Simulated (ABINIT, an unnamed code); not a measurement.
## AlGaP2 (zincblende [001] superlattice) (P-4m2): G0W0 on several meshes in ABINIT

How does the mesh move the gap of AlGaP2 (zincblende [001] superlattice) (P-4m2)?

Method: LDA and many-body steps on it, plane waves, in ABINIT 10.8.3.

The structure was built from a prototype and need not be the compound's stable phase.

## Step 1: Set-up

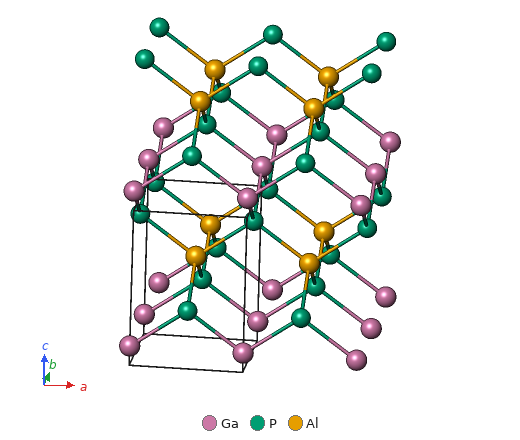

The starting structure, seen slightly off an axis (gallium pink, phosphorus teal, aluminium orange). 2×2×2 cells are drawn. Some periodic images of atoms are drawn too.

The structure was relaxed with LDA. The structure type comes from a generator and need not be one that this composition takes. The runs that relaxed it are not among those shown.

## Step 2: Empty states on the mesh, 4×4×4 mesh, 317 bands

This step: ABINIT 10.8.3; DFT, LDA, plane waves, norm-conserving pseudopotentials.

The sums over transitions need many empty states on a uniform mesh; this step solves for them.

Input file run.abi:

```
acell 3*1.0 Angstrom
rprim 
  3.831797478269 -0.000000000000 -0.000000000000
  -0.000000000000 3.831797478269 0.000000000000
  -0.000000000000 0.000000000000 5.404841216857
ntypat 3
znucl 31 15 13
natom 4
typat 1 2 3 2
xred 
  0.000000000000 0.000000000000 0.125000000000
  0.500000000000 0.000000000000 0.374249172141
  0.500000000000 0.500000000000 0.625000000000
  0.000000000000 0.500000000000 0.875750827859
pp_dirpath "pseudos"
pseudos "Ga.upf, P.upf, Al.upf"
ecut 45
ngkpt 4 4 4
nshiftk 1
shiftk 0 0 0
kptopt 1
chksymbreak 0
iscf -2
irdden 1
istwfk *1
nband 317
nbdbuf 28
tolwfr 1e-09
nstep 60
prtvol 0
indata_prefix "in"
outdata_prefix "out"
tmpdata_prefix "tmp"
```

Run with:

```
$ OMP_NUM_THREADS=1 mpirun -n 4 abinit run.abi > log
```

Numbers of over 12 decimals in the logs are rounded to 6 here.

The program printed:

```text
.Version 10.8.3 of ABINIT. v10.8.2 released Aug 2026.

 Symmetries : space group P-4 m 2 (#115); Bravais tP (primitive tetrag.)
[... echo of the input left out ...]
== DATASET  1 ==================================================================
-   mpi_nproc: 4, omp_nthreads: 1 (-1 if OMP is not activated)

--- !DatasetInfo
iteration_state: {dtset: 1, }
dimensions: {natom: 4, nkpt: 18, mband: 317, nsppol: 1, nspinor: 1, nspden: 1, mpw: 7774, }
cutoff_energies: {ecut:  45.0, pawecutdg:  -1.0, }
[...]
4.72649    4.73637    4.73637    4.75309    4.75453    4.75453    4.75492    4.76149
   4.79955    4.81369    4.81370    4.81571    4.82716    4.83215    4.84695    4.86818
   4.87143    4.87371    4.87461    4.87701    4.88369
 prteigrs : prtvol=0 or 1, do not print more k-points.

== END DATASET(S) ==============================================================
================================================================================

 -outvars: echo values of variables after computation  --------
            nband         317
             nkpt          18
          spgroup         115
 [... the other variables as echoed above ...]

 Calculation completed.
```

Run time: 9.3 min. Hardware: 4 MPI ranks of Arm Neoverse V2, shared host; peak memory 0.99 GiB.

This step gave:

```
gap                                                           : 1.440 eV
k of the valence top                                          : 0, 0, 0
k of the conduction bottom                                    : 0.5, 0.5, 0
least direct gap                                              : 1.496 eV
k points computed                                             : 18
lowest point of the top converged band, above the valence top : 119.0700 eV
```

On this mesh the gap is 1.440 eV.

The density comes from a self-consistent run that is not shown.

## Step 3: Screening, 4×4×4 mesh, 128 bands, screening to 176.9 eV

The RPA dielectric matrix is built and inverted for each q.

This step: RPA screening on LDA, plane waves, norm-conserving pseudopotentials.

Changes to run.abi since step 2:

```diff
@@ -22,10 +22,11 @@
 chksymbreak 0
-iscf -2
-irdden 1
 istwfk *1
-nband 317
-nbdbuf 28
-tolwfr 1e-09
-nstep 60
-prtvol 0
+occopt 1
+irdwfk 1
+optdriver 3
+nband 128
+ecuteps 6.5
+inclvkb 2
+awtr 1
+symchi 1
 indata_prefix "in"
```

The program printed:

```text
.Version 10.8.3 of ABINIT. v10.8.2 released Aug 2026.

 Symmetries : space group P-4 m 2 (#115); Bravais tP (primitive tetrag.)
[... echo of the input left out ...]
== DATASET  1 ==================================================================
-   mpi_nproc: 4, omp_nthreads: 1 (-1 if OMP is not activated)

--- !DatasetInfo
iteration_state: {dtset: 1, }
dimensions: {natom: 4, nkpt: 18, mband: 128, nsppol: 1, nspinor: 1, nspden: 1, mpw: 7774, }
cutoff_energies: {ecut:  45.0, pawecutdg:  -1.0, }
electrons: {nelect:   3.40000000E+01, charge:   0.00000000E+00, occopt:   1.00000000E+00, tsmear:   1.00000000E-02, }

 SCREENING: Calculation of the susceptibility and dielectric matrices

 Based on a program developped by R.W. Godby, V. Olevano, G. Onida, and L. Reining.
 Incorporated in ABINIT by V. Olevano, G.-M. Rignanese, and M. Torrent.
.Using double precision arithmetic ; gwpc =  8

[... cell and pseudopotentials left out ...]
--------------------------------------------------------------------------------

 ==== K-mesh for the wavefunctions ====
 Number of points in the irreducible wedge :    18
[... list of points left out ...]
 Together with  8 symmetry operations and time-reversal symmetry
 yields    64 points in the full Brillouin Zone.

 ==== Q-mesh for the screening function ====
 Number of points in the irreducible wedge :    18
[... list of points left out ...]
 Together with  8 symmetry operations and time-reversal symmetry
 yields    64 points in the full Brillouin Zone.

 setmesh: FFT mesh size selected  =    36x   36x   48
          total number of points  =        62208

 vcoul_init : cutoff-mode = AUXILIARY_FUNCTION
 q-points for optical limit:   1
     1)      0.000010    0.000020    0.000030

- screening: taking advantage of time-reversal symmetry
- Maximum band index for partially occupied states nbvw = 17
- Remaining bands to be divided among processors   nbcw = 111
- Number of bands treated by each node ~27

 Number of electrons calculated from density =   34.0000; Expected =   34.0000
 average of density, n =  0.063488
 r_s =    1.5550
 omega_plasma =   24.3054 [eV]

 calculating chi0 at frequencies [eV] :
  1    0.000000E+00    0.000000E+00
  2    0.000000E+00    2.430540E+01

--------------------------------------------------------------------------------
  q-point number  1        q = ( 0.000000, 0.000000, 0.000000) [r.l.u.]
--------------------------------------------------------------------------------
[... chi0 elements left out ...]
 For q-point:  0.000010 0.000020 0.000030
  dielectric constant =  11.0611
  dielectric constant without local fields =  12.3881

  Average fulfillment of the sum rule on Im[epsilon] for q-point    1 :     48.35  [%]
[... wings left out ...]
  q-point number  2        q = ( 0.250000, 0.000000, 0.000000) [r.l.u.]
--------------------------------------------------------------------------------
[... chi0 elements left out ...]
  Average fulfillment of the sum rule on Im[epsilon] for q-point    2 :     52.91  [%]

 [... 16 further q-points ...]
```

The job ended after 5.8 min (4 MPI ranks; peak memory 4 GiB).

This step gave:

- ε∞ with local fields, on this mesh, along the program's q direction: 11.06
- the same without local fields: 12.39
- plasma frequency: 24.31 eV
- plane waves in the screening matrix: 403

Local fields lower ε∞ by 11 %. On a Γ-centred mesh this coarse the value itself is usually too large, while a short band sum pulls it down.

## Step 4: 4×4×4

The self-energy is evaluated for the states that the input lists, and the levels follow from it, in one-shot runs by the linearised quasiparticle equation.

This step: G0W0 on LDA, plane waves, norm-conserving pseudopotentials.

Changes to run.abi since step 3:

```diff
@@ -25,8 +25,17 @@
 irdwfk 1
-optdriver 3
+optdriver 4
 nband 128
+gwcalctyp 0
+ecutsigx 45
+symsigma 1
+nkptgw 2
+kptgw 
+  0.0000000000 0.0000000000 0.0000000000
+  0.5000000000 0.5000000000 0.0000000000
+bdgw 
+  16 19
+  15 19
 ecuteps 6.5
-inclvkb 2
-awtr 1
-symchi 1
+irdscr 1
+ppmodel 1
 indata_prefix "in"
```

The program printed:

```text
.Version 10.8.3 of ABINIT. v10.8.2 released Aug 2026.

 Symmetries : space group P-4 m 2 (#115); Bravais tP (primitive tetrag.)
[... echo of the input left out ...]
== DATASET  1 ==================================================================
-   mpi_nproc: 4, omp_nthreads: 1 (-1 if OMP is not activated)

--- !DatasetInfo
iteration_state: {dtset: 1, }
dimensions: {natom: 4, nkpt: 18, mband: 128, nsppol: 1, nspinor: 1, nspden: 1, mpw: 7774, }
cutoff_energies: {ecut:  45.0, pawecutdg:  -1.0, }
electrons: {nelect:   3.40000000E+01, charge:   0.00000000E+00, occopt:   1.00000000E+00, tsmear:   1.00000000E-02, }

 SIGMA: Calculation of the GW corrections

 Based on a program developped by R.W. Godby, V. Olevano, G. Onida, and L. Reining.
 Incorporated in ABINIT by V. Olevano, G.-M. Rignanese, and M. Torrent.
.Using double precision arithmetic ; gwpc =  8

[... cell and pseudopotentials left out ...]
--------------------------------------------------------------------------------

 ==== K-mesh for the wavefunctions ====
 Number of points in the irreducible wedge :    18
[... list of points left out ...]
 Together with  8 symmetry operations and time-reversal symmetry
 yields    64 points in the full Brillouin Zone.

 ==== Q-mesh for screening function ====
 Number of points in the irreducible wedge :    18
[... list of points left out ...]
 Together with  8 symmetry operations and time-reversal symmetry
 yields    64 points in the full Brillouin Zone.

 vcoul_init : cutoff-mode = AUXILIARY_FUNCTION
 q-points for optical limit:   1
     1)      0.000010    0.000020    0.000030
 setmesh: FFT mesh size selected  =    45x   45x   64
          total number of points  =       129600

 Number of electrons calculated from density =   34.0000; Expected =   34.0000
 average of density, n =  0.063488
 r_s =    1.5550
 omega_plasma =   24.3054 [eV]

 === KS Band Gaps ===
  >>>> For spin  1
   Minimum direct gap =   1.4955 [eV], located at k-point      :   0.0000  0.0000  0.0000
   Fundamental gap    =   1.4397 [eV], Top of valence bands at :   0.0000  0.0000  0.0000
                                       Bottom of conduction at :   0.5000  0.5000  0.0000
 SIGMA fundamental parameters:
 PLASMON POLE MODEL  1
 number of plane-waves for SigmaX                 7731
 number of plane-waves for SigmaC and W            403
 number of plane-waves for wavefunctions          7731
 number of bands                                   128
 number of independent spin polarizations            1
 number of spinorial components                      1
 number of k-points in IBZ                          18
 number of q-points in IBZ                          18
 number of symmetry operations                       8
 number of k-points in BZ                           64
 number of q-points in BZ                           64
 number of frequencies for dSigma/dE                 9
 frequency step for dSigma/dE [eV]                0.25
 number of omega for Sigma on real axis              0
 max omega for Sigma on real axis  [eV]           0.00
 zcut for avoiding poles [eV]                     0.10

 EPSILON^-1 parameters (SCR file):
 dimension of the eps^-1 matrix on file            403
 dimension of the eps^-1 matrix used               403
 number of plane-waves for wavefunctions          7731
 number of bands                                   128
 number of q-points in IBZ                          18
 number of frequencies                               2
 number of real frequencies                          1
 number of imag frequencies                          1

 matrix elements of self-energy operator (all in [eV])

 Perturbative Calculation

--- !SelfEnergy_ee
iteration_state: {dtset: 1, }
kpoint     : [   0.000,    0.000,    0.000, ]
spin       : 1
KS_gap     :    1.495
QP_gap     :    2.316
Delta_QP_KS:    0.821
data: !SigmaeeData |
     Band     E0 <VxcDFT>   SigX SigC(E0)      Z dSigC/dE  Sig(E)    E-E0       E
       16   4.796 -12.580 -14.635   1.332   0.774  -0.292 -13.140  -0.560   4.236
       17   4.796 -12.580 -14.635   1.332   0.774  -0.292 -13.140  -0.560   4.236
       18   6.291  -9.593  -5.643  -3.622   0.798  -0.253  -9.331   0.261   6.553
       19   6.525 -11.318  -6.997  -3.635   0.793  -0.261 -10.774   0.544   7.069

--- !SelfEnergy_ee
iteration_state: {dtset: 1, }
kpoint     : [   0.500,    0.500,    0.000, ]
spin       : 1
KS_gap     :    3.850
QP_gap     :    4.856
Delta_QP_KS:    1.006
data: !SigmaeeData |
     Band     E0 <VxcDFT>   SigX SigC(E0)      Z dSigC/dE  Sig(E)    E-E0       E
       15   2.327 -11.480 -14.308   2.048   0.764  -0.309 -12.076  -0.596   1.731
       16   2.327 -11.480 -14.308   2.048   0.764  -0.309 -12.076  -0.596   1.731
       17   2.386 -10.990 -14.055   2.101   0.762  -0.312 -11.725  -0.735   1.651
       18   6.236  -9.313  -5.401  -3.574   0.801  -0.248  -9.042   0.271   6.506
       19   6.236  -9.313  -5.401  -3.574   0.801  -0.248  -9.042   0.271   6.506

== END DATASET(S) ==============================================================
================================================================================

 -outvars: echo values of variables after computation  --------
           etotal      0.0000000000E+00
            nband         128
             nkpt          18
          spgroup         115
 [... the other variables as echoed above ...]

 Calculation completed.
```

Wall time 38 s (4 MPI ranks); peak memory 3.6 GiB; 2.5 min of CPU time.

This step gave:

| Item | Value |
| --- | --- |
| G0W0 gap on the points computed | 2.270 eV |
| starting gap on the mesh | 1.440 eV |
| k of the valence top | 0, 0, 0 |
| k of the conduction bottom | 0.5, 0.5, 0 |
| Z at the valence top | 0.774 |
| Z at the conduction bottom | 0.801 |
| least direct G0W0 gap on the computed points | 2.317 eV |

The gap on the mesh goes from 1.44 eV to 2.27 eV, a correction of +0.83 eV.

## Step 5: Empty states on the mesh, 2×2×2 mesh, 140 bands

This step: DFT, LDA, plane waves, norm-conserving pseudopotentials.

Changes to run.abi since step 4:

```diff
@@ -17,3 +17,3 @@
 ecut 45
-ngkpt 4 4 4
+ngkpt 2 2 2
 nshiftk 1
@@ -22,20 +22,10 @@
 chksymbreak 0
+iscf -2
+irdden 1
 istwfk *1
-occopt 1
-irdwfk 1
-optdriver 4
-nband 128
-gwcalctyp 0
-ecutsigx 45
-symsigma 1
-nkptgw 2
-kptgw 
-  0.0000000000 0.0000000000 0.0000000000
-  0.5000000000 0.5000000000 0.0000000000
-bdgw 
-  16 19
-  15 19
-ecuteps 6.5
-irdscr 1
-ppmodel 1
+nband 140
+nbdbuf 12
+tolwfr 1e-09
+nstep 60
+prtvol 0
 indata_prefix "in"
```

The program printed:

```text
.Version 10.8.3 of ABINIT. v10.8.2 released Aug 2026.

 Symmetries : space group P-4 m 2 (#115); Bravais tP (primitive tetrag.)
[... echo of the input left out ...]
== DATASET  1 ==================================================================
-   mpi_nproc: 4, omp_nthreads: 1 (-1 if OMP is not activated)

--- !DatasetInfo
iteration_state: {dtset: 1, }
dimensions: {natom: 4, nkpt: 6, mband: 140, nsppol: 1, nspinor: 1, nspden: 1, mpw: 7774, }
cutoff_energies: {ecut:  45.0, pawecutdg:  -1.0, }
[...]
2.37091    2.37091    2.37792    2.42723    2.42803    2.42803    2.46756    2.47653
   2.49729    2.49729    2.55144    2.56085    2.60248    2.60496    2.70076    2.70742
   2.70749    2.71365    2.74533    2.74662
 prteigrs : prtvol=0 or 1, do not print more k-points.

== END DATASET(S) ==============================================================
================================================================================

 -outvars: echo values of variables after computation  --------
            nband         140
             nkpt           6
          spgroup         115
 [... the other variables as echoed above ...]

 Calculation completed.
```

It took 74 s on 4 MPI ranks; peak memory 0.42 GiB.

Numbers from this step:

```
gap                                                           : 1.440 eV
k of the valence top                                          : 0, 0, 0
k of the conduction bottom                                    : 0.5, 0.5, 0
least direct gap                                              : 1.496 eV
k points computed                                             : 6
lowest point of the top converged band, above the valence top : 62.1247 eV
```

On this mesh the gap is 1.440 eV.

(Continued in part 2 of 2.)

[Paths, hosts, dates, memory and timing lines, banners, echoed tables and standing remarks are left out of the program output.]

[Logs are printed without paths, hosts, clocks, repeated set-up lines and the standing remarks that a program may print on its own settings, such as how far it seeks lower states.]

[Runs of the session that timed out or met a known fault of the program may be left out.]

[Hosts, paths, dates, database ids (printed as entryN), source tags and the programs' standing remarks are cut or masked in the printed files.]

[G0W0 gaps are taken among the corrected bands and points alone; a level outside them can change the order at an edge.]

[Where the unnamed code stands beside ABINIT at settings called matched, ABINIT's density can come from a denser mesh and the files from another edition; pairs whose starting gaps differed by over 0.03 eV were left out, so agreement reads better than it is.]
